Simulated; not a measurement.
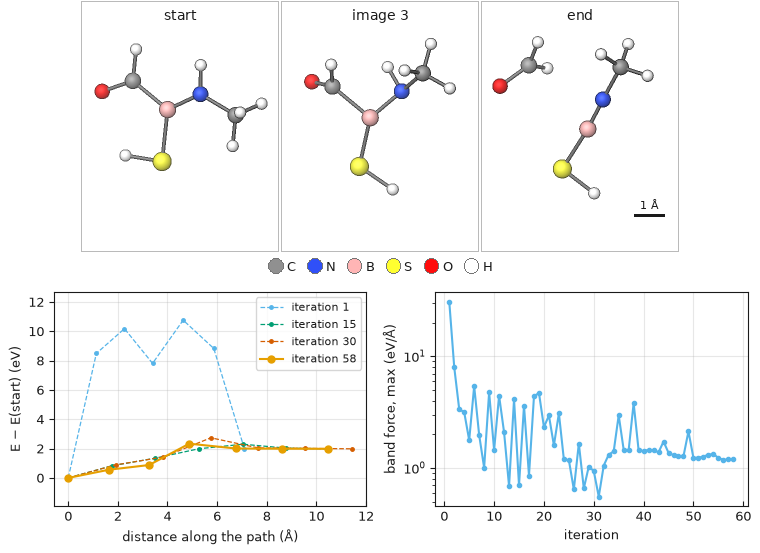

A nudged-elastic-band calculation for C2H6BNOS. Images are numbered from 0 (start) to 6 (end). The plot follows the band through its iterations. The picture is a ball-and-stick view, seen at a tilt.

Method: RKS r2SCAN-D4/6-31G. Settings: 5 movable images; climbing image; force threshold 0.05 eV/Å; iteration limit 58; starting path through a guess of the saddle point.

Judge this run.

The result isn't final. The band hadn't converged when the run stopped after 58 iterations. The largest component of the band force went from 31 to 1.2 eV/Å. The barrier read from it is provisional, though the highest image hardly moved in the last two iterations. The first iteration put the highest image at 10.76 eV. Forward barrier 2.34 eV, backward barrier 0.35 eV, with image 3 at the top; the reaction energy is +1.99 eV.

Limits of the set-up: the basis has no polarisation functions, which atoms past neon need.

The run took 17 min on 2 threads of Arm Neoverse V2, on a shared host, peak memory 0.17 GiB.
